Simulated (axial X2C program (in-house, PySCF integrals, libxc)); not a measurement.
## Relativistic diatomic calculation for NhO⁺

- system: NhO⁺, single determinant with Ω = 1 (not the lowest found). The distance is the PBE0 minimum at charge 1.
- method: expectation values, HF and Kohn-Sham, two-component X2C with atomic mean-field Coulomb and Gaunt terms, Nh dyall-cv3z, O dyall-av3z (cores contracted) (axial X2C program (in-house, PySCF integrals, libxc))

## Input
```
{"zs": [113, 8], "q": 1, "bas": ["dyall-cv3z", "dyall-av3z"], "r0": 1.93, "levels": ["PBE0", "HF", "PBE50", "TPSSh", "BHandHLYP"], "nst": 3}
```

The line is the task of a batch: nuclear charges, charge, bases, the levels to run, a first guess of the distance and further settings. This report covers the levels named above. The log is that of the reference distance, started from orbitals converged before.

Hardware: 1 thread of Arm Neoverse N1, 16 GiB of memory available, shared host.

Launched within a batch (the task file carries these settings):
```bash
python <driver script> task.json out
```

## Log
```
two-component X2C + atomic mean field  PBE0
basis functions 236  fitting functions 1167  grid points 5084
iter        total energy     max residual
   1     -48511.699250458     6.68e-06
   2     -48511.699250458     8.48e-06
converged
one-electron -65295.00456505  Coulomb 17441.75443306  exact exchange -181.87335042  xc functional -562.30980887  nuclear repulsion 150.19660869  atomic mean-field constant -64.46256786
```

## Expectation values by level of theory

```csv
quantity,PBE0,HF,PBE50,TPSSh,BHandHLYP
effective field for an electron dipole moment (GV/cm),−52.2,−84.2,−55.3,−48.2,−60.3
field gradient at the first nucleus (a.u.),−0.0691,−0.0704,−0.0421,−0.116,−0.0455
field gradient at the second nucleus (a.u.),1.92,1.88,1.90,1.89,1.93
"A∥/gI, first nucleus (MHz)",615,435,524,635,610
"A∥/gI, second nucleus (MHz)",775,755,768,775,776
```

Each column comes from one determinant with 2 or more unpaired spinors, which can mix states, in a basis with contracted cores. The spread over the levels shows only part of the uncertainty.

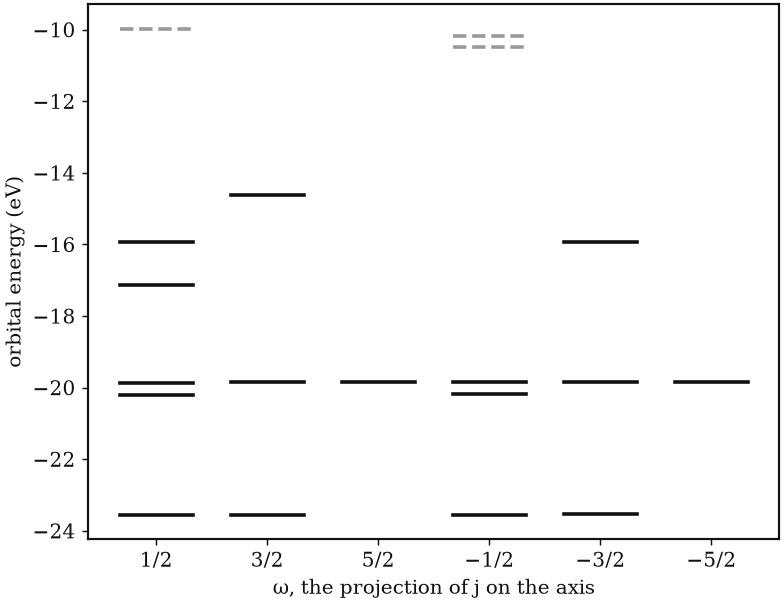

**Figure 1.** Orbital energies (PBE0) near the frontier at 3.19 Å, filled (solid) and empty (dashed). The highest filled spinor (3/2; 100 % O p) lies at −14.63 eV, the lowest empty one (−1/2; 51 % Nh p, 47 % O p) at −10.48 eV.

## Summary

- outcome: converged
- wall time: 9.3 s
- peak memory: 0.46 GiB
